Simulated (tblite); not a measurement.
Relaxed scan, with input and output: C₂H₁₀N₂Si₂

The run: relaxed scan of C₂H₁₀N₂Si₂. Method and program: GFN2-xTB relaxed scan under a harmonic restraint, gas phase (tblite 0.8.0).

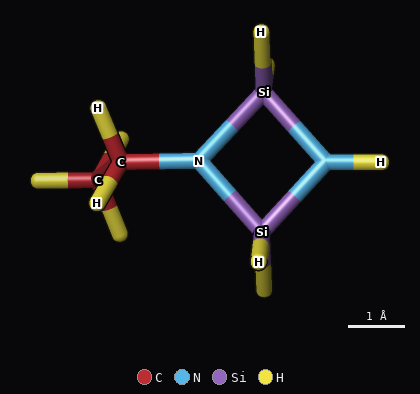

**Figure 1.** The structure (stick view, seen at a tilt). Bond lengths as drawn: C–C 1.53 Å, C–H 1.09 to 1.10 Å, C–N 1.43 Å, H–N 1.00 Å, H–Si 1.46 Å and N–Si 1.74 Å.

## Input file
```
{"job": {"xc": "GFN2-xTB", "basis": "xTB", "coordinate": [["t", [13, 3, 5, 4], 0.3333333333333333], ["t", [3, 5, 13, 4], 0.3333333333333333], ["t", [5, 13, 3, 4], 0.3333333333333333]], "kind": "drive"}, "charge": 0, "multiplicity": 1}
C      2.165283    -0.009694     0.150551
C      1.087640     0.435741    -0.839226
N     -0.238470     0.170963    -0.368868
Si    -1.193474    -1.287099    -0.404056
N     -2.252441    -0.364186     0.621411
Si    -1.261049     1.060821     0.727405
H      2.079473    -1.078504     0.330404
H      2.033256     0.511226     1.095676
H      3.157410     0.206711    -0.239276
H      1.238480    -0.085735    -1.791596
H      1.192369     1.511465    -1.022445
H     -0.614672    -2.458453     0.254711
H     -1.710718    -1.592780    -1.736032
H     -3.146272    -0.581380     1.018861
H     -1.821716     2.268063     0.124532
H     -0.722698     1.301785     2.066535
```

The first line tells a small driver script what to run in tblite; the rest is the geometry in Å.

Run on 1 CPU thread, shared host.

Command:
```bash
OMP_NUM_THREADS=1 python <driver script> task.json out
```

## The program's output
```
point  coordinate     E/eV
  0      0.100     -510.35745
  1      0.100     -510.35747
  2      0.000     -510.35740
  3     -0.100     -510.35747
  4     -0.100     -510.35741
  5     -0.100     -510.35736
  6     -0.200     -510.35743
```

## Results in brief

| quantity | value |
| --- | --- |
| outcome | converged |
| peak memory | 0.18 GiB |

Cost: the tblite run behind this (16 atoms in its input) took 0.36 s of wall time on one thread of Intel Xeon 6975P-C. The machine was shared with other jobs.
